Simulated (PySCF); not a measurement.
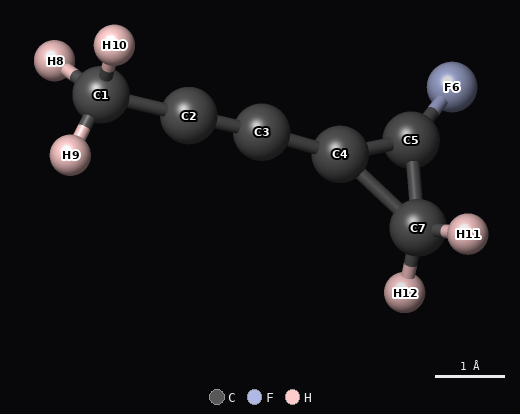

Starting structure of C$_{6}$H$_{5}$F. The picture is a ball-and-stick view, seen at a tilt.

The start comes from GFN2-xTB. Its atoms were then displaced at random by about 0.01 Å.

Theory: PBE0-D3(BJ)/def2-SVP geometry optimisation, gas phase in PySCF.

```xyz
12

C     2.7677    0.4962   -0.6107
C     1.3567    0.3165   -0.2706
C     0.1812    0.1793    0.0193
C    -1.0855   -0.0264    0.3503
C    -2.2962    0.3422    0.7620
F    -3.1019    1.3033    1.2142
C    -2.2212   -1.0899    0.4269
H     3.2300    1.2113    0.0885
H     3.2778   -0.4238   -0.5760
H     2.8192    0.9453   -1.6057
H    -2.6928   -1.4486   -0.4834
H    -2.1952   -1.8336    1.2204
```

> Predict the outcome.

Over 11 geometry steps the energy falls by 5.64 kcal/mol. The largest move after the best rigid fit is that of C4, 0.059 Å. Largest moves by element: C 0.059 Å, H 0.049 Å, F 0.039 Å. Among the contacts that change: C3–C4 1.325 → 1.392 Å, C1–H9 1.053 → 1.101 Å, C4–C5 1.331 → 1.298 Å, C5–F6 1.333 → 1.304 Å. Bond angles that change, for instance: H9–C1–H10 111.5° → 107.8°, C2–C1–H10 107.9° → 111.1°, H8–C1–H9 110.1° → 107.9°. The run took 65 s on 1 thread of Arm Neoverse V1 (shared host).

Step by step:

```
step  E − E(0), kcal/mol
   0                0.00
   1               -5.06
   2               -5.55
   3               -5.60
   4               -5.62
   5               -5.63
   6               -5.63
   7               -5.63
   8               -5.63
   9               -5.63
  10               -5.64
  11               -5.64
```

The structure at the end:

```xyz
12

C     2.7659    0.5180   -0.6171
C     1.3718    0.3374   -0.2601
C     0.2016    0.1924    0.0397
C    -1.1366   -0.0038    0.3690
C    -2.3223    0.3348    0.7736
F    -3.1219    1.2749    1.1954
C    -2.2570   -1.0845    0.4414
H     3.2704    1.1982    0.0873
H     3.3055   -0.4418   -0.6067
H     2.8634    0.9485   -1.6267
H    -2.6917   -1.4588   -0.5002
H    -2.2095   -1.8436    1.2394
```

After the run, drawn alike:

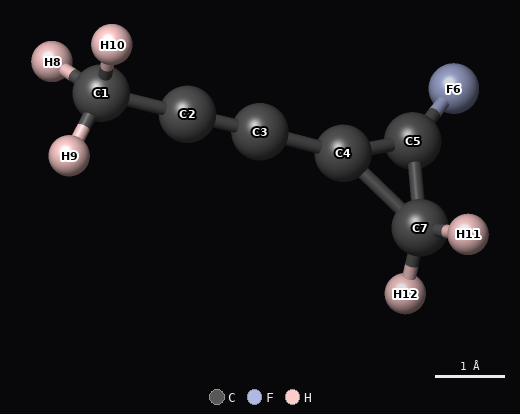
